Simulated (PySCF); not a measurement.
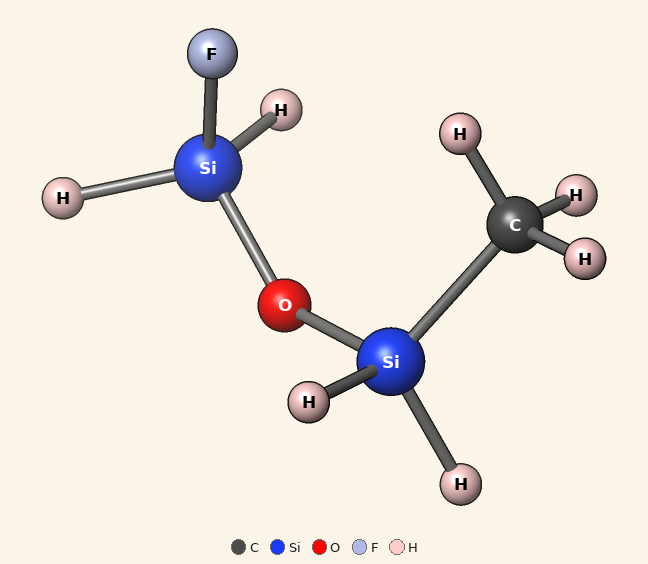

The geometry was computed by an optimisation with PBE0-D3(BJ)/def2-SVP. No frequency run is at hand to confirm it as a minimum. Level of theory: ωB97X-D/def2-SVPD, gas phase (PySCF 2.14.0). Excitations: vertical, linear response.

### Estimate the HOMO–LUMO gap.

12.56 eV.

### What is the dipole moment?

0.93 D.

### Estimate the lowest vertical singlet excitation.

7.86 eV.

### What is the HOMO energy (Kohn–Sham orbital)?

−10.53 eV.

Time and hardware: the TDDFT wB97X-D/def2-SVPD run behind this (12 atoms in its input) took 2 min on one thread of Intel Xeon Platinum 8259CL, with a peak memory of 0.85 GiB. The host was shared with other jobs.
